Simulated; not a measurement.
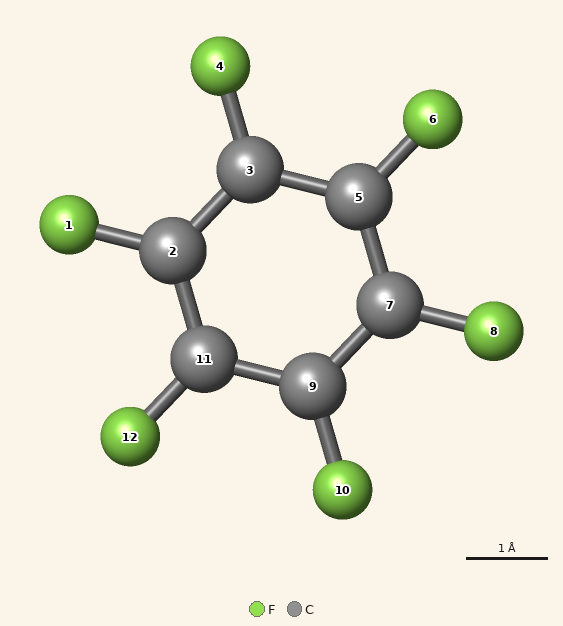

*The structure as given in the input (ball-and-stick view, seen on its broad side; atoms are numbered from 1 in the order of the input).*

# Geometry relaxation of C$_{6}$F$_{6}$ (charge −1)

System: C$_{6}$F$_{6}$, charge −1, multiplicity 2.
Method: UKS PBE-D4/def2-SVPD.

The geometry comes from this level: GFN2-xTB. Figures and captions count atoms from 1; the log counts them from 0 in places.

### Input
```yaml
crystal:
  periodic: [false, false, false]
  atoms:
    - { symbol: F, position_ang: [2.66199, 0.55781, 0.12143] }
    - { symbol: C, position_ang: [1.36205, 0.28537, 0.0619] }
    - { symbol: C, position_ang: [0.93005, -1.03698, -0.01019] }
    - { symbol: F, position_ang: [1.81778, -2.02667, -0.01945] }
    - { symbol: C, position_ang: [-0.432, -1.32237, -0.07183] }
    - { symbol: F, position_ang: [-0.84425, -2.58452, -0.13994] }
    - { symbol: C, position_ang: [-1.36206, -0.28539, -0.06139] }
    - { symbol: F, position_ang: [-2.66206, -0.55789, -0.11954] }
    - { symbol: C, position_ang: [-0.93007, 1.03696, 0.01069] }
    - { symbol: F, position_ang: [-1.81785, 2.02659, 0.02134] }
    - { symbol: C, position_ang: [0.43204, 1.32235, 0.07183] }
    - { symbol: F, position_ang: [0.84449, 2.58444, 0.13994] }
magnetization:
  spin_polarized: true
  initial_magnetization: 1
total_charge: -1
basis:
  gaussian: { orbitals: def2-SVPD }
hamiltonian:
  xc: pbe
  dispersion: d4
relax:
  f_tol: 0.03
  max_steps: 200
```

Run on 8 threads of AMD EPYC (Zen 5), 32 GiB of memory available, shared host.

Launched with:
```bash
dft run input.yaml --threads 8 --pin off --max-ram 22528MiB --backend cpu --events-out ev --progress --plain --runs-dir out
```

### Log
```
The last accepted step is kept in [file] (removed where the run ends without a failure and the disk answers)
Engine: dft, x86_64-unknown-linux-gnu
Functional definition: PBE
  parameter kappa = 0.804
  parameter beta = 0.06672455060314922
  exchange = pbe_x(kappa = kappa, mu = beta*pi^2/3)
  correlation = pbe_c(beta = beta)
2124 factors; their error is unknown
mean field evaluation 1: about -22478.1366 eV, gradient 3.1e1 eV
mean field evaluation 2: about -22471.2047 eV, gradient 5.0e1 eV
mean field evaluation 4: about -22483.3915 eV, gradient 4.8e0 eV
mean field evaluation 8: about -22483.4574 eV, gradient 1.8e-1 eV
mean field evaluation 16: about -22483.3199 eV, gradient 2.0e-3 eV
mean field evaluation 32: about -22483.3100 eV, gradient 8.6e-1 eV
mean field -22483.31987537 eV, -826.2467656783 hartree, gradient 2.2e-5 eV, S^2 0.750154; 4 other end points of the search recorded, 0 dependent functions left out
the calculation of the forces begins
reference -22483.31992790 eV, -826.2467676087 hartree; 46, 45 occupied and 212, 213 virtual orbitals, 2124 factors
relax step   1: F+E_penalty+E_count = -22483.71397821 eV  Δ(F+E_penalty+E_count) = +0.000e0 eV  max|allowed force component| = 2.258e0 eV/Å  Δτ_max = 0.0000 Å  (93 SCF iters, accepted)
these checks for a lower state are left out or cut short: starts, cluster_reference, orbital_swaps, neighbouring_geometries, increment
2124 factors; their error is unknown
mean field -22483.64402539 eV, -826.2586779720 hartree, gradient 8.6e-5 eV, S^2 0.750157; 0 other end points of the search recorded, 0 dependent functions left out
the calculation of the forces begins
reference -22483.64407676 eV, -826.2586798596 hartree; 46, 45 occupied and 212, 213 virtual orbitals, 2124 factors
relax step   2: F+E_penalty+E_count = -22484.03497617 eV  Δ(F+E_penalty+E_count) = -3.210e-1 eV  max|allowed force component| = 1.336e0 eV/Å  Δτ_max = 0.0319 Å  (39 SCF iters, accepted)
these checks for a lower state are left out or cut short: starts, cluster_reference, orbital_swaps, neighbouring_geometries, increment
2124 factors; their error is unknown
mean field -22483.90832477 eV, -826.2683907948 hartree, gradient 2.6e-5 eV, S^2 0.751342; 0 other end points of the search recorded, 0 dependent functions left out
the calculation of the forces begins
reference -22483.90838250 eV, -826.2683929162 hartree; 46, 45 occupied and 212, 213 virtual orbitals, 2124 factors
relax step   3: F+E_penalty+E_count = -22484.29689075 eV  Δ(F+E_penalty+E_count) = -2.619e-1 eV  max|allowed force component| = 1.009e0 eV/Å  Δτ_max = 0.1848 Å  (48 SCF iters, accepted)
these checks for a lower state are left out or cut short: starts, cluster_reference, orbital_swaps, neighbouring_geometries, increment
2124 factors; their error is unknown
mean field evaluation 64: about -22483.9775 eV, gradient 1.4e-5 eV
mean field -22483.97746940 eV, -826.2709318133 hartree, gradient 1.4e-5 eV, S^2 0.752112; 0 other end points of the search recorded, 0 dependent functions left out
the calculation of the forces begins
reference -22483.97753008 eV, -826.2709340432 hartree; 46, 45 occupied and 212, 213 virtual orbitals, 2124 factors
relax step   4: F+E_penalty+E_count = -22484.36450916 eV  Δ(F+E_penalty+E_count) = -6.762e-2 eV  max|allowed force component| = 1.138e0 eV/Å  Δτ_max = 0.1707 Å  (44 SCF iters, accepted)
these checks for a lower state are left out or cut short: starts, cluster_reference, orbital_swaps, neighbouring_geometries, increment
2124 factors; their error is unknown
mean field -22484.03182802 eV, -826.2729294557 hartree, gradient 2.2e-5 eV, S^2 0.752432; 0 other end points of the search recorded, 0 dependent functions left out
the calculation of the forces begins
reference -22484.03188854 eV, -826.2729316796 hartree; 46, 45 occupied and 212, 213 virtual orbitals, 2124 factors
relax step   5: F+E_penalty+E_count = -22484.41805320 eV  Δ(F+E_penalty+E_count) = -5.354e-2 eV  max|allowed force component| = 5.694e-1 eV/Å  Δτ_max = 0.0833 Å  (43 SCF iters, accepted)
these checks for a lower state are left out or cut short: starts, cluster_reference, orbital_swaps, neighbouring_geometries, increment
2124 factors; their error is unknown
mean field -22484.07002365 eV, -826.2743331189 hartree, gradient 1.4e-5 eV, S^2 0.753598; 0 other end points of the search recorded, 0 dependent functions left out
the calculation of the forces begins
reference -22484.07008394 eV, -826.2743353346 hartree; 46, 45 occupied and 212, 213 virtual orbitals, 2124 factors
relax step   6: F+E_penalty+E_count = -22484.45730287 eV  Δ(F+E_penalty+E_count) = -3.925e-2 eV  max|allowed force component| = 2.555e-1 eV/Å  Δτ_max = 0.1285 Å  (43 SCF iters, accepted)
these checks for a lower state are left out or cut short: starts, cluster_reference, orbital_swaps, neighbouring_geometries, increment
2124 factors; their error is unknown
mean field -22484.08005460 eV, -826.2747017497 hartree, gradient 2.6e-5 eV, S^2 0.753206; 0 other end points of the search recorded, 0 dependent functions left out
the calculation of the forces begins
reference -22484.08011493 eV, -826.2747039666 hartree; 46, 45 occupied and 212, 213 virtual orbitals, 2124 factors
relax step   7: F+E_penalty+E_count = -22484.46792111 eV  Δ(F+E_penalty+E_count) = -1.062e-2 eV  max|allowed force component| = 1.789e-1 eV/Å  Δτ_max = 0.0463 Å  (39 SCF iters, accepted)
these checks for a lower state are left out or cut short: starts, cluster_reference, orbital_swaps, neighbouring_geometries, increment
2124 factors; their error is unknown
mean field -22484.08102203 eV, -826.2747373019 hartree, gradient 2.7e-5 eV, S^2 0.753150; 0 other end points of the search recorded, 0 dependent functions left out
the calculation of the forces begins
reference -22484.08108236 eV, -826.2747395191 hartree; 46, 45 occupied and 212, 213 virtual orbitals, 2124 factors
relax step   8: F+E_penalty+E_count = -22484.46891393 eV  Δ(F+E_penalty+E_count) = -9.928e-4 eV  max|allowed force component| = 6.204e-2 eV/Å  Δτ_max = 0.0097 Å  (39 SCF iters, accepted)
these checks for a lower state are left out or cut short: starts, cluster_reference, orbital_swaps, neighbouring_geometries, increment
2124 factors; their error is unknown
mean field evaluation 96: about -22484.2288 eV, gradient 8.8e-4 eV
mean field -22484.08121369 eV, -826.2747443457 hartree, gradient 2.1e-5 eV, S^2 0.753141; 0 other end points of the search recorded, 0 dependent functions left out
the calculation of the forces begins
reference -22484.08127404 eV, -826.2747465631 hartree; 46, 45 occupied and 212, 213 virtual orbitals, 2124 factors
relax step   9: F+E_penalty+E_count = -22484.46910427 eV  Δ(F+E_penalty+E_count) = -1.903e-4 eV  max|allowed force component| = 1.527e-2 eV/Å  Δτ_max = 0.0023 Å  (42 SCF iters, accepted)
```

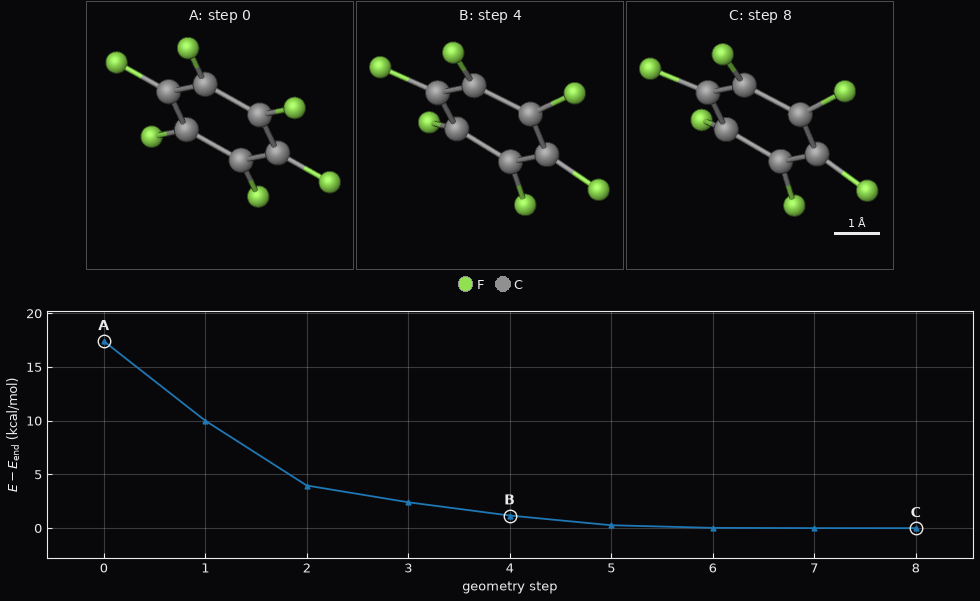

*Frames of the relaxation (ball-and-stick view, seen at a tilt) above the curves, on which the letters mark them (the first geometry is step 0 here and step 1 in the log).*

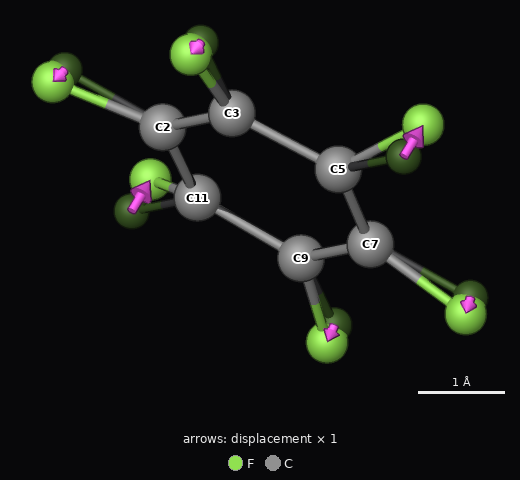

*Start (faint) and end (solid) with the displacements as pink arrows, at true length (ball-and-stick view, seen at a tilt). The two geometries are laid on each other by the best rigid fit.*

The largest moves after the best rigid fit, 0.49 Å, are those of F6 and F12. By element the largest moves are F 0.49 Å, C 0.03 Å. Among the contacts that change: C11–F12 1.330 → 1.405 Å, C3–F4 1.330 → 1.390 Å, C2–C11 1.393 → 1.407 Å, C2–C3 1.393 → 1.386 Å. Over 8 geometry steps the energy falls by 17.4 kcal/mol. Largest force component: 2.3 eV/Å at the start, 0.015 eV/Å at the end. (Atoms are counted from 1 in the order of the input.)

```
2124 factors; their error is unknown
mean field -22484.08121369 eV, -826.2747443457 hartree, gradient 2.3e-5 eV, S^2 0.753141; 1 other end points of the search recorded, 0 dependent functions left out
the calculation of the forces begins
reference -22484.08127404 eV, -826.2747465631 hartree; 46, 45 occupied and 212, 213 virtual orbitals, 2124 factors
Total energy: -22484.46916461 eV, -826.2890012788 hartree
Atom 0 at     2.703438     0.556212     0.336861 Å, force     0.004900     0.000985     0.002136 eV/Å
Atom 1 at     1.364181     0.279665     0.089931 Å, force    -0.013524    -0.009421    -0.002242 eV/Å
Atom 2 at     0.934489    -1.036290     0.018806 Å, force    -0.008065     0.014197    -0.001276 eV/Å
Atom 3 at     1.844392    -2.070915     0.200352 Å, force     0.004156    -0.003529     0.001663 eV/Å
Atom 4 at    -0.436733    -1.337015    -0.078995 Å, force    -0.001965    -0.007532     0.003215 eV/Å
Atom 5 at    -0.828832    -2.570365    -0.623919 Å, force    -0.000963    -0.003261    -0.003803 eV/Å
Atom 6 at    -1.366161    -0.281935    -0.033080 Å, force     0.014749     0.007223    -0.001652 eV/Å
Atom 7 at    -2.718825    -0.574634     0.091229 Å, force    -0.005549    -0.000390     0.002184 eV/Å
Atom 8 at    -0.936473     1.033969     0.038999 Å, force     0.005807    -0.015268    -0.000861 eV/Å
Atom 9 at    -1.860598     2.051985     0.242028 Å, force    -0.003384     0.003696     0.001193 eV/Å
Atom 10 at     0.437276     1.337679     0.066650 Å, force     0.003345     0.011780     0.000992 eV/Å
Atom 11 at     0.863956     2.611344    -0.344071 Å, force     0.000490     0.001520    -0.001551 eV/Å
Dipole moment:    -0.000886    -0.002095     0.009645 e Å
```

### Trajectory as extended XYZ (Å, eV, eV/Å), 9 frames, from step=1 to step=9
```
12
Properties=species:S:1:pos:R:3:forces:R:3 step=1 energy=-22483.71398
F     2.6620    0.5578    0.1214    2.2577   0.4725   0.1037
C     1.3620    0.2854    0.0619   -2.0155  -0.4225  -0.0960
C     0.9301   -1.0370   -0.0102   -1.3745   1.5349   0.0143
F     1.8178   -2.0267   -0.0194    1.5412  -1.7191  -0.0157
C    -0.4320   -1.3224   -0.0718    0.6391   1.9565   0.1110
F    -0.8442   -2.5845   -0.1399   -0.7164  -2.1918  -0.1219
C    -1.3621   -0.2854   -0.0614    2.0162   0.4214   0.0900
F    -2.6621   -0.5579   -0.1195   -2.2576  -0.4727  -0.1005
C    -0.9301    1.0370    0.0107    1.3763  -1.5342  -0.0203
F    -1.8178    2.0266    0.0213   -1.5413   1.7190   0.0189
C     0.4320    1.3223    0.0718   -0.6409  -1.9562  -0.1001
F     0.8445    2.5844    0.1399    0.7158   2.1922   0.1166
12
Properties=species:S:1:pos:R:3:forces:R:3 step=2 energy=-22484.03498
F     2.6932    0.5643    0.1227    1.2964   0.2712   0.0617
C     1.3644    0.2859    0.0619   -1.3354  -0.2797  -0.0645
C     0.9317   -1.0388   -0.0100   -0.9113   1.0172   0.0056
F     1.8391   -2.0505   -0.0196    0.8850  -0.9873  -0.0064
C    -0.4327   -1.3247   -0.0714    0.4237   1.2964   0.0790
F    -0.8541   -2.6148   -0.1424   -0.4113  -1.2585  -0.0749
C    -1.3644   -0.2859   -0.0613    1.3358   0.2794   0.0559
F    -2.6933   -0.5644   -0.1208   -1.2965  -0.2715  -0.0552
C    -0.9317    1.0387    0.0106    0.9123  -1.0166  -0.0145
F    -1.8391    2.0504    0.0215   -0.8852   0.9871   0.0131
C     0.4327    1.3246    0.0723   -0.4247  -1.2968  -0.0614
F     0.8543    2.6148    0.1412    0.4112   1.2592   0.0617
12
Properties=species:S:1:pos:R:3:forces:R:3 step=3 energy=-22484.29689
F     2.7262    0.5697    0.2051   -0.3764  -0.0882   0.0424
C     1.3515    0.2839    0.0459    0.8493  -0.1820   0.0764
C     0.9230   -1.0280   -0.0300    0.8031  -0.3648   0.1595
F     1.8584   -2.0831    0.0793   -0.2372   0.2902   0.0366
C    -0.4297   -1.3134   -0.0396   -0.3313  -0.9944  -0.2219
F    -0.8576   -2.6380   -0.3257    0.0882   0.2607  -0.1334
C    -1.3502   -0.2826   -0.0801   -0.8603   0.1764   0.1196
F    -2.7320   -0.5777   -0.0269    0.3633   0.0939   0.0471
C    -0.9218    1.0294   -0.0056   -0.8068   0.3562   0.0423
F    -1.8659    2.0751    0.1062    0.2479  -0.2930   0.0590
C     0.4275    1.3108    0.1007    0.3429   1.0091  -0.0528
F     0.8707    2.6537   -0.0247   -0.0827  -0.2641  -0.1749
12
Properties=species:S:1:pos:R:3:forces:R:3 step=4 energy=-22484.36451
F     2.7274    0.5670    0.2792   -0.6004  -0.1288  -0.0470
C     1.3549    0.2820    0.0688    0.9280  -0.0656   0.0993
C     0.9264   -1.0308   -0.0024    0.7662  -0.5226   0.1019
F     1.8599   -2.0888    0.1513   -0.4095   0.4793  -0.0292
C    -0.4311   -1.3194   -0.0671   -0.3631  -1.1055  -0.2492
F    -0.8509   -2.6287   -0.4928    0.2176   0.6717   0.1093
C    -1.3555   -0.2826   -0.0534   -0.9223   0.0298   0.0593
F    -2.7395   -0.5804    0.0415    0.6114   0.1422  -0.0048
C    -0.9267    1.0301    0.0178   -0.7996   0.4994   0.0650
F    -1.8714    2.0744    0.1835    0.4110  -0.4626  -0.0259
C     0.4308    1.3186    0.0737    0.3827   1.1385  -0.0985
F     0.8760    2.6582   -0.1953   -0.2220  -0.6759   0.0198
12
Properties=species:S:1:pos:R:3:forces:R:3 step=5 energy=-22484.41805
F     2.7203    0.5623    0.3039   -0.1914  -0.0298   0.0654
C     1.3654    0.2803    0.0993    0.0707   0.0620  -0.2023
C     0.9348   -1.0383    0.0316    0.0130  -0.0981  -0.2675
F     1.8578   -2.0825    0.1647   -0.1617   0.1513   0.0872
C    -0.4340   -1.3297   -0.0952   -0.1258  -0.3708   0.2961
F    -0.8448   -2.6148   -0.5617    0.1862   0.5694   0.0394
C    -1.3682   -0.2832   -0.0208   -0.0517  -0.0722  -0.2631
F    -2.7345   -0.5764    0.0537    0.2064   0.0257   0.0948
C    -0.9375    1.0352    0.0488   -0.0143   0.0960  -0.2101
F    -1.8695    2.0666    0.2097    0.1402  -0.1430   0.0734
C     0.4357    1.3315    0.0488    0.1049   0.3478   0.3146
F     0.8747    2.6486   -0.2780   -0.1763  -0.5384  -0.0279
12
Properties=species:S:1:pos:R:3:forces:R:3 step=6 energy=-22484.45730
F     2.7015    0.5551    0.3655   -0.0307  -0.0021  -0.0583
C     1.3682    0.2800    0.0906   -0.0986  -0.0951   0.0661
C     0.9372   -1.0386    0.0186    0.0075   0.1227   0.0872
F     1.8431   -2.0711    0.2279   -0.0330   0.0262  -0.0576
C    -0.4363   -1.3358   -0.0826   -0.0703  -0.2313  -0.2355
F    -0.8261   -2.5653   -0.6743    0.0779   0.2495   0.1945
C    -1.3698   -0.2822   -0.0338    0.0693   0.1058   0.0862
F    -2.7192   -0.5752    0.1156    0.0391   0.0003  -0.0527
C    -0.9395    1.0366    0.0398    0.0166  -0.1301   0.0720
F    -1.8608    2.0499    0.2739    0.0296  -0.0236  -0.0608
C     0.4372    1.3371    0.0637    0.0805   0.2332  -0.2137
F     0.8646    2.6092   -0.3999   -0.0880  -0.2555   0.1727
12
Properties=species:S:1:pos:R:3:forces:R:3 step=7 energy=-22484.46792
F     2.7053    0.5559    0.3340   -0.0148   0.0071   0.0035
C     1.3648    0.2794    0.0945   -0.0044  -0.0607  -0.0028
C     0.9349   -1.0368    0.0232    0.0453   0.0496   0.0066
F     1.8464   -2.0713    0.1975   -0.0202   0.0027   0.0031
C    -0.4360   -1.3343   -0.0735   -0.0552  -0.1717  -0.0643
F    -0.8279   -2.5679   -0.6314    0.0240   0.0755   0.0484
C    -1.3670   -0.2821   -0.0288   -0.0032   0.0675   0.0030
F    -2.7205   -0.5738    0.0867    0.0150  -0.0101   0.0056
C    -0.9373    1.0341    0.0436   -0.0354  -0.0485  -0.0010
F    -1.8622    2.0527    0.2407    0.0183  -0.0050   0.0025
C     0.4361    1.3345    0.0720    0.0600   0.1789  -0.0492
F     0.8636    2.6094   -0.3536   -0.0293  -0.0853   0.0446
12
Properties=species:S:1:pos:R:3:forces:R:3 step=8 energy=-22484.46891
F     2.7037    0.5560    0.3353    0.0188   0.0075   0.0069
C     1.3648    0.2795    0.0906   -0.0371  -0.0197  -0.0070
C     0.9351   -1.0366    0.0195   -0.0172   0.0367  -0.0057
F     1.8448   -2.0707    0.1990    0.0098  -0.0177   0.0058
C    -0.4364   -1.3359   -0.0777   -0.0163  -0.0526  -0.0079
F    -0.8289   -2.5705   -0.6232    0.0067   0.0204   0.0061
C    -1.3668   -0.2818   -0.0325    0.0372   0.0204  -0.0046
F    -2.7190   -0.5742    0.0890   -0.0201  -0.0086   0.0059
C    -0.9371    1.0342    0.0397    0.0179  -0.0360  -0.0055
F    -1.8609    2.0518    0.2413   -0.0097   0.0161   0.0054
C     0.4368    1.3364    0.0679    0.0198   0.0620  -0.0071
F     0.8640    2.6115   -0.3441   -0.0097  -0.0286   0.0076
12
Properties=species:S:1:pos:R:3:forces:R:3 step=9 energy=-22484.46910
F     2.7034    0.5562    0.3369    0.0049   0.0010   0.0021
C     1.3642    0.2797    0.0899   -0.0135  -0.0094  -0.0022
C     0.9345   -1.0363    0.0188   -0.0081   0.0142  -0.0013
F     1.8444   -2.0709    0.2004    0.0042  -0.0035   0.0017
C    -0.4367   -1.3370   -0.0790   -0.0020  -0.0075   0.0032
F    -0.8288   -2.5704   -0.6239   -0.0010  -0.0033  -0.0038
C    -1.3662   -0.2819   -0.0331    0.0147   0.0072  -0.0017
F    -2.7188   -0.5746    0.0912   -0.0055  -0.0004   0.0022
C    -0.9365    1.0340    0.0390    0.0058  -0.0153  -0.0009
F    -1.8606    2.0520    0.2420   -0.0034   0.0037   0.0012
C     0.4373    1.3377    0.0667    0.0033   0.0118   0.0010
F     0.8640    2.6113   -0.3441    0.0005   0.0015  -0.0016
```

### Summary

- outcome: converged
- total energy: −22484.4692 eV
- mean-field energy: −22484.0813 eV
- ⟨S²⟩: 0.753
- SCF solution under orbital rotations: stable
- largest force (length of the vector) at the end: 0.017 eV/Å
- wall time: 20 s (CPU time 2.4 min)
- peak memory: 0.74 GiB
